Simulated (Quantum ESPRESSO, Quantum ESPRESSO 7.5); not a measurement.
**Cl-SiSi-Cl chair, 1 layer against a metal electrode: a series in the charge of the slab**

Wanted: a table for Cl-SiSi-Cl chair, 1 layer against a metal electrode against the charge of the slab, and what can be fitted to it.

Method: plane-wave DFT, PBE, GBRV ultrasoft pseudopotentials (geometry by pw.x at PBE-D3(BJ), GBRV ultrasoft), in Quantum ESPRESSO 7.5.

### 1. Set-up

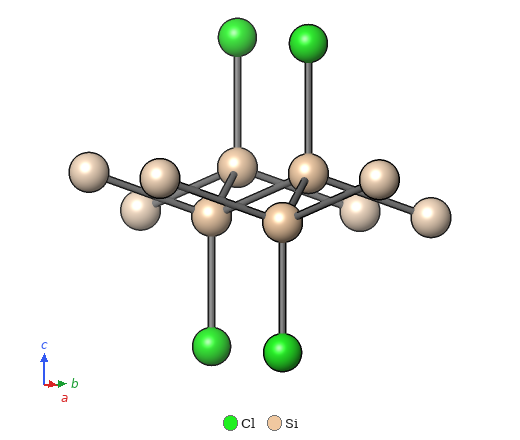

Start, viewed from the side, with the c axis up; chlorine green, silicon light orange. 2×1×1 cells are drawn. Some periodic images of atoms are drawn too.

The cell holds 4 atoms: 2 Cl and 2 Si. Cell: a = 3.663 Å, b = 3.663 Å, c = 21.000 Å, α = 90.0°, β = 90.0°, γ = 120.0°. Vacuum lies along c.

Set-up: The slab is relaxed neutral under PBE-D3(BJ), then held. ESM with bc3: vacuum below and a metal electrode about 6 Å above the top atoms. Fermi-Dirac smearing of 0.004 Ry and a dense mesh. Charges are set per cell from the starting area.

Members 2, 3, 4.5, 6, 7 and 8 took the same steps and show in the table alone.

This sheet is a model structure: its symmetry is held, and its stability is not tested here.

### 2. Variable-cell relaxation of the reference

What the set-up leaves free in this member is relaxed.

Contents of ref.relax.in:

```
&control
  prefix = 'ref.relax'
  outdir = './out'
  pseudo_dir = './pseudo'
  nstep = 80
  forc_conv_thr = 0.0004
  calculation = 'vc-relax'
  etot_conv_thr = 1e-06
/
&system
  ibrav = 0
  nat = 4
  ntyp = 2
  ecutwfc = 50
  ecutrho = 250
  vdw_corr = 'grimme-d3'
  dftd3_version = 4
  occupations = 'smearing'
  smearing = 'fd'
  degauss = 0.004
/
&electrons
  conv_thr = 1e-09
  mixing_beta = 0.4
  electron_maxstep = 120
  mixing_mode = 'plain'
/
&ions
/
&cell
  cell_dofree = '2Dxy'
  press_conv_thr = 0.3
/
ATOMIC_SPECIES
  Cl  35.4500  cl_pbe_v1.4.uspp.F.UPF
  Si  28.0850  si_pbe_v1.uspp.F.UPF
CELL_PARAMETERS angstrom
  3.66300000000000 0.00000000000000 0.00000000000000
  -1.83150000000000 3.17225105406240 0.00000000000000
  0.00000000000000 0.00000000000000 21.00000000000000
ATOMIC_POSITIONS crystal
  Cl  0.666666666700 0.333333333300 0.380952380952
  Si  0.666666666700 0.333333333300 0.482380952381
  Si  0.333333333300 0.666666666700 0.517619047619
  Cl  0.333333333300 0.666666666700 0.619047619048
K_POINTS automatic
  12 12 1 0 0 0
```

On the command line:

```console
> OMP_NUM_THREADS=1 mpirun -n 4 pw.x -nk 4 -in ref.relax.in > ref.relax.out
```

Log:

```text
Program PWSCF v.7.5 starts
[citation notice left out]

     Parallel version (MPI & OpenMP), running on       4 processor cores
     Number of MPI processes:                 4
     Threads/MPI process:                     1

     MPI processes distributed on     1 nodes
[...]
Current dimensions of program PWSCF are:
     Max number of different atomic species (ntypx) = 10
     Max number of k-points (npk) =  40000
     Max angular momentum in pseudopotentials (lmaxx) =  4
     Message from routine setup:
     using ibrav=0 with symmetry is DISCOURAGED, use correct ibrav instead

     K-points division:     npool     =       4
     Subspace diagonalization in iterative solution of the eigenvalue problem:
     a serial algorithm will be used

     G-vector sticks info
     --------------------
     sticks:   dense  smooth     PW     G-vecs:    dense   smooth      PW
     Sum         823     661    199               109933    78791   12703

     Using Slab Decomposition

     bravais-lattice index     =            0
     lattice parameter (alat)  =       6.9221  a.u.
     unit-cell volume          =    1646.7223 (a.u.)^3
     number of atoms/cell      =            4
     number of atomic types    =            2
     number of electrons       =        22.00
     number of Kohn-Sham states=           15
     kinetic-energy cutoff     =      50.0000  Ry
     charge density cutoff     =     250.0000  Ry
     scf convergence threshold =      1.0E-09
     mixing beta               =       0.4000
     number of iterations used =            8  plain     mixing
     energy convergence thresh.=      1.0E-06
     force convergence thresh. =      4.0E-04
     press convergence thresh. =      3.0E-01
     Exchange-correlation= SLA  PW   PBE  PBE
                           (   1   4   3   4   0   0   0)
     nstep                     =           80

     celldm(1)=   6.922067  celldm(2)=   0.000000  celldm(3)=   0.000000
     celldm(4)=   0.000000  celldm(5)=   0.000000  celldm(6)=   0.000000

     crystal axes: (cart. coord. in units of alat)
               a(1) = (   1.000000   0.000000   0.000000 )
               a(2) = (  -0.500000   0.866025   0.000000 )
               a(3) = (   0.000000   0.000000   5.733006 )

     reciprocal axes: (cart. coord. in units 2 pi/alat)
               b(1) = (  1.000000  0.577350 -0.000000 )
               b(2) = (  0.000000  1.154701  0.000000 )
               b(3) = (  0.000000 -0.000000  0.174429 )

     PseudoPot. # 1 for Cl read from file:
     ./pseudo/cl_pbe_v1.4.uspp.F.UPF
     Pseudo is Ultrasoft + core correction, Zval =  7.0
     Generated by new atomic code, or converted to UPF format
     Using radial grid of  909 points,  6 beta functions with:
                l(1) =   0
                l(2) =   0
                l(3) =   1
                l(4) =   1
                l(5) =   2
                l(6) =   2
     Q(r) pseudized with  8 coefficients,  rinner =    1.300   1.300   1.300
                                                       1.300   1.300

     PseudoPot. # 2 for Si read from file:
     ./pseudo/si_pbe_v1.uspp.F.UPF
     Pseudo is Ultrasoft + core correction, Zval =  4.0
     Generated by new atomic code, or converted to UPF format
     Using radial grid of  899 points,  6 beta functions with:
                l(1) =   0
                l(2) =   0
                l(3) =   1
                l(4) =   1
                l(5) =   2
                l(6) =   2
     Q(r) pseudized with  8 coefficients,  rinner =    0.900   0.900   0.900
                                                       0.900   0.900

     atomic species   valence    mass     pseudopotential
     Cl                7.00    35.45000     Cl( 1.00)
     Si                4.00    28.08500     Si( 1.00)

     12 Sym. Ops., with inversion, found

   Cartesian axes

     site n.     atom                  positions (alat units)
         1        Cl     tau(   1) = (   0.5000000   0.2886751   2.1840022  )
         2        Si     tau(   2) = (   0.5000000   0.2886751   2.7654928  )
         3        Si     tau(   3) = (  -0.0000000   0.5773503   2.9675130  )
         4        Cl     tau(   4) = (  -0.0000000   0.5773503   3.5490035  )

     --------------------------------------------
     DFT-D3 Dispersion Correction (3-body terms):
     --------------------------------------------
       Reference C6 values for interpolation:

         atom   Coordination number   C6
         Si         0.000           635.71
         Si         0.951           540.53
         Si         1.944           466.25
         Si         2.941           443.01
         Si         3.868           299.55
         Cl         0.000           184.69
         Cl         0.997           180.80

       Values used:

         atom   Coordination number  R0_AB[au]  C6      C8
         Cl         1.142            2.933    180.82   7544.44
         Si         4.141            3.583    300.07  21463.34
         Si         4.141            3.583    300.07  21463.34
         Cl         1.142            2.933    180.82   7544.44

         Molecular C6 ( Ry / a.u.^6 ) =      3751.30

     number of k points=    19  Fermi-Dirac smearing, width (Ry)=  0.0040
                       cart. coord. in units 2pi/alat
        k(    1) = (   0.0000000   0.0000000   0.0000000), wk =   0.0138889
        k(    2) = (   0.0000000   0.0962250   0.0000000), wk =   0.0833333
        k(    3) = (   0.0000000   0.1924501   0.0000000), wk =   0.0833333
        k(    4) = (   0.0000000   0.2886751   0.0000000), wk =   0.0833333
        k(    5) = (   0.0000000   0.3849002   0.0000000), wk =   0.0833333
        k(    6) = (   0.0000000   0.4811252   0.0000000), wk =   0.0833333
        k(    7) = (   0.0000000  -0.5773503   0.0000000), wk =   0.0416667
        k(    8) = (   0.0833333   0.1443376   0.0000000), wk =   0.0833333
        k(    9) = (   0.0833333   0.2405626   0.0000000), wk =   0.1666667
        k(   10) = (   0.0833333   0.3367877   0.0000000), wk =   0.1666667
[...]
k(   19) = (   0.3333333   0.5773503   0.0000000), wk =   0.0277778

     Dense  grid:   109933 G-vectors     FFT dimensions: (  36,  36, 200)

     Smooth grid:    78791 G-vectors     FFT dimensions: (  32,  32, 180)

     Estimated max dynamical RAM per process >     180.93 MB

     Estimated total dynamical RAM >     643.20 MB

     Initial potential from superposition of free atoms

     starting charge      21.9986, renormalised to      22.0000

     negative rho (up, down):  2.958E-02 0.000E+00
[...]
number of bfgs steps    =   1

     enthalpy           old  =     -85.9985460762 Ry
     enthalpy           new  =     -86.0089192023 Ry

     CASE: enthalpy          _new < enthalpy          _old

     new trust radius        =       0.0624268659 bohr
     new conv_thr            =       0.0000000003 Ry

     new unit-cell volume =   1691.17159 a.u.^3 (   250.60577 Ang^3 )
     density =      0.84198 g/cm^3

CELL_PARAMETERS (angstrom)
   3.712107744   0.000000000   0.000000000
  -1.856053872   3.214779608   0.000000000
   0.000000000   0.000000000  21.000000000

ATOMIC_POSITIONS (crystal)
Cl               0.6666666667        0.3333333333        0.3823781195
Si               0.6666666667        0.3333333333        0.4800206484
Si               0.3333333333        0.6666666667        0.5199793516
Cl               0.3333333333        0.6666666667        0.6176218805

[...]
NEW-OLD atomic charge density approx. for the potential
     New effective cutoffs (rho, wfc):  248.90   49.96

     negative rho (up, down):  2.831E-02 0.000E+00

     total cpu time spent up to now is       44.8 secs

     per-process dynamical memory:    96.7 Mb

     Self-consistent Calculation

     iteration #  1     ecut=    50.00 Ry     beta= 0.40
     Davidson diagonalization with overlap
     ethr =  1.00E-06,  avg # of iterations =  6.9

     negative rho (up, down):  2.834E-02 0.000E+00

     total cpu time spent up to now is       47.8 secs

     total energy              =     -86.01245151 Ry
     estimated scf accuracy    <       0.00046475 Ry

[...]
iteration #  8     ecut=    50.00 Ry     beta= 0.40
[...]
negative rho (up, down):  2.842E-02 0.000E+00

[...]
End of self-consistent calculation

[...]
the Fermi energy is    -1.1969 ev

!    total energy              =     -86.01257784 Ry
     estimated scf accuracy    <          3.1E-11 Ry
     smearing contrib. (-TS)   =      -0.00000039 Ry
     internal energy E=F+TS    =     -86.01257745 Ry

     The total energy is F=E-TS. E is the sum of the following terms:
     one-electron contribution =    -420.94799880 Ry
     hartree contribution      =     214.93072573 Ry
     xc contribution           =     -27.58266013 Ry
     ewald contribution        =     147.64303926 Ry
     DFT-D3 Dispersion         =      -0.05568351 Ry

     convergence has been achieved in   8 iterations

     negative rho (up, down):  2.842E-02 0.000E+00

     Forces acting on atoms (cartesian axes, Ry/au):

     atom    1 type  1   force =    -0.00000000   -0.00000000   -0.00808027
     atom    2 type  2   force =    -0.00000000    0.00000000    0.01834554
     atom    3 type  2   force =     0.00000000   -0.00000000   -0.01834554
     atom    4 type  1   force =    -0.00000000   -0.00000000    0.00808027

     Total force =     0.028350     Total SCF correction =     0.000013

     Computing stress (Cartesian axis) and pressure

     negative rho (up, down):  2.842E-02 0.000E+00
          total   stress  (Ry/bohr**3)                   (kbar)     P=       13.63
   0.00012548  -0.00000000  -0.00000000           18.46       -0.00       -0.00
  -0.00000000   0.00012548  -0.00000000           -0.00       18.46       -0.00
   0.00000000   0.00000000   0.00002691            0.00        0.00        3.96

     Energy error            =      3.7E-03 Ry
     Gradient error          =      1.8E-02 Ry/Bohr
     Cell gradient error     =      1.8E+01 kbar

     number of scf cycles    =   3
     number of bfgs steps    =   2

     enthalpy           old  =     -86.0089192023 Ry
     enthalpy           new  =     -86.0125778383 Ry

     CASE: enthalpy          _new < enthalpy          _old

     new trust radius        =       0.0796494840 bohr
     new conv_thr            =       0.0000000005 Ry

     new unit-cell volume =   1724.08513 a.u.^3 (   255.48306 Ang^3 )
     density =      0.82590 g/cm^3

CELL_PARAMETERS (angstrom)
   3.748056156   0.000000000   0.000000000
  -1.874028078   3.245911846   0.000000000
   0.000000000   0.000000000  21.000000000

ATOMIC_POSITIONS (crystal)
Cl               0.6666666667        0.3333333333        0.3825321061
Si               0.6666666667        0.3333333333        0.4799687563
Si               0.3333333333        0.6666666667        0.5200312437
Cl               0.3333333333        0.6666666667        0.6174678939

[...]
NEW-OLD atomic charge density approx. for the potential
     New effective cutoffs (rho, wfc):  248.84   49.93

     negative rho (up, down):  2.833E-02 0.000E+00

     total cpu time spent up to now is       63.0 secs

     per-process dynamical memory:    96.7 Mb

[...]
!    total energy              =     -86.01588047 Ry
[...]
Total force =     0.042964     Total SCF correction =     0.000010
[...]
number of bfgs steps    =   3
[...]
new trust radius        =       0.0876144324 bohr
[...]
!    total energy              =     -86.01918130 Ry
[...]
Total force =     0.039813     Total SCF correction =     0.000035
[...]
number of bfgs steps    =   4
[...]
new trust radius        =       0.1314216485 bohr
[...]
!    total energy              =     -86.02256674 Ry
[...]
Total force =     0.024181     Total SCF correction =     0.000071
[...]
number of bfgs steps    =   5
[...]
new trust radius        =       0.0992744282 bohr
[...]
!    total energy              =     -86.02362765 Ry
[...]
Total force =     0.011194     Total SCF correction =     0.000048
[...]
number of bfgs steps    =   6
[...]
new trust radius        =       0.0131843472 bohr
[...]
!    total energy              =     -86.02376289 Ry
[...]
Total force =     0.008650     Total SCF correction =     0.000005
[...]
number of bfgs steps    =   7
[...]
new trust radius        =       0.0145027819 bohr
[...]
!    total energy              =     -86.02392427 Ry
[...]
Total force =     0.005702     Total SCF correction =     0.000012
[...]
number of bfgs steps    =   8
[...]
new trust radius        =       0.0138113993 bohr
[...]
!    total energy              =     -86.02399305 Ry
[...]
Total force =     0.003078     Total SCF correction =     0.000015
[...]
number of bfgs steps    =   9
[...]
new trust radius        =       0.0044055609 bohr
[...]
!    total energy              =     -86.02400062 Ry
[...]
Total force =     0.001230     Total SCF correction =     0.000003
[...]
number of bfgs steps    =  10
[...]
new trust radius        =       0.0012680293 bohr
[...]
Self-consistent Calculation

     iteration #  1     ecut=    50.00 Ry     beta= 0.40
     Davidson diagonalization with overlap
     ethr =  1.00E-06,  avg # of iterations =  2.0

     Threshold (ethr) on eigenvalues was too large:
     Diagonalizing with lowered threshold

     Davidson diagonalization with overlap
     ethr =  2.30E-09,  avg # of iterations =  3.2

     negative rho (up, down):  2.859E-02 0.000E+00

     total cpu time spent up to now is      210.7 secs

     total energy              =     -86.02400140 Ry
     estimated scf accuracy    <       0.00000074 Ry

     iteration #  2     ecut=    50.00 Ry     beta= 0.40
[...]
[key lines of the parts left out:]
the Fermi energy is    -1.8807 ev
```

Elapsed: 4.5 min, on 4 MPI ranks of Arm Neoverse V1, shared host; peak memory 0.93 GiB; 18 min of CPU time.

The steps of the relaxation:

| step | energy less that of the first step (eV) | largest force (eV/Å) | volume (Å³) |
| --- | --- | --- | --- |
| 1 | 0.0000 | 1.6188 | 244.02 |
| 2 | -0.1411 | 0.3452 | 246.82 |
| 3 | -0.1909 | 0.4717 | 250.61 |
| 4 | -0.2358 | 0.7213 | 255.48 |
| 5 | -0.2808 | 0.6876 | 260.90 |
| 6 | -0.3268 | 0.4386 | 269.14 |
| 7 | -0.3413 | 0.1596 | 275.44 |
| 8 | -0.3431 | 0.1347 | 276.29 |
| 9 | -0.3453 | 0.1034 | 276.63 |
| 10 | -0.3462 | 0.0401 | 276.27 |
| 11 | -0.3463 | 0.0190 | 275.98 |
| 12 | -0.3463 | 0.0031 | 275.90 |
| 13 | -0.3463 | 0.0004 | 275.92 |
| 14 | -0.3473 | 0.0004 | 275.92 |

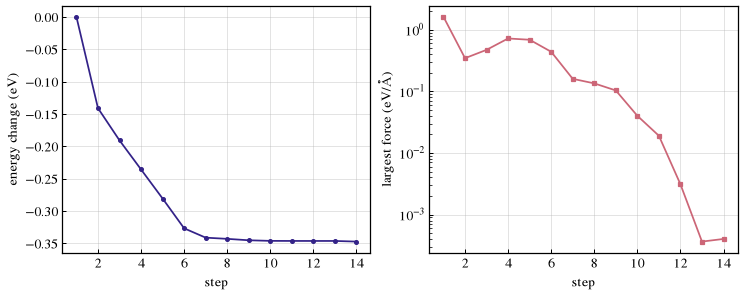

Energy and largest force along the relaxation.

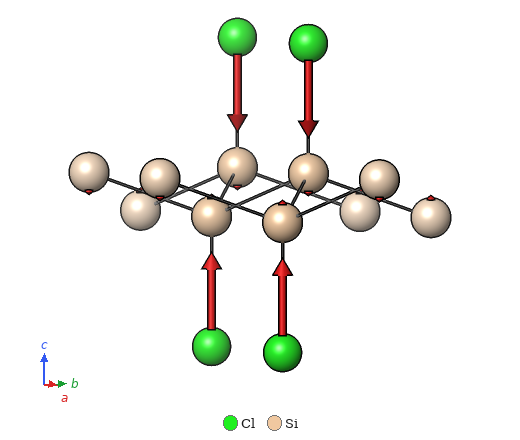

Displacements in the relaxation, exaggerated, measured against the changing cell; the longest in the cell stands for 0.06 Å. 2×1×1 cells are drawn. Some periodic images of atoms are drawn too.

| cell as run | before | after | change |
| --- | --- | --- | --- |
| a (Å) | 3.663 | 3.895 | +6.3 % |
| b (Å) | 3.663 | 3.895 | +6.3 % |

The atoms that moved most (Å, along periodic axes as changes of fractional coordinates times the final cell, across vacuum about the mean position):

| atom | dx | dy | dz | length |
| --- | --- | --- | --- | --- |
| Cl4 | 0.000 | 0.000 | -0.060 | 0.060 |
| Cl1 | 0.000 | 0.000 | 0.060 | 0.060 |

Final coordinates:

```xyz
4
Lattice="3.8951 0.0000 0.0000 -1.9475 3.3732 0.0000 0.0000 0.0000 21.0000" Properties=species:S:1:pos:R:3
Cl    1.9475    1.1244    8.0599
Si    1.9475    1.1244   10.1346
Si    0.0000    2.2488   10.8654
Cl    0.0000    2.2488   12.9401
```

 The last row is no step: it is a fresh SCF in the final cell with a new plane-wave basis, -1 meV from the row before.

Numbers from this step:

```
free energy  : -1170.4171 eV
Fermi energy : -1.874 eV
```

(Part 1 of 2 ends here.)

[Logs are printed without paths, hosts, clocks, repeated set-up lines and the standing remarks that a program may print on its own settings, such as how far it seeks lower states.]

[Hosts, paths, dates, database ids (printed as entryN), source tags and the programs' standing remarks are cut or masked in the printed files.]

[Maps of the electrostatic potential energy from the unnamed code leave out the sawtooth potential of an applied field or a dipole correction, so their vacuum need not be flat; planar profiles and work functions include it.]
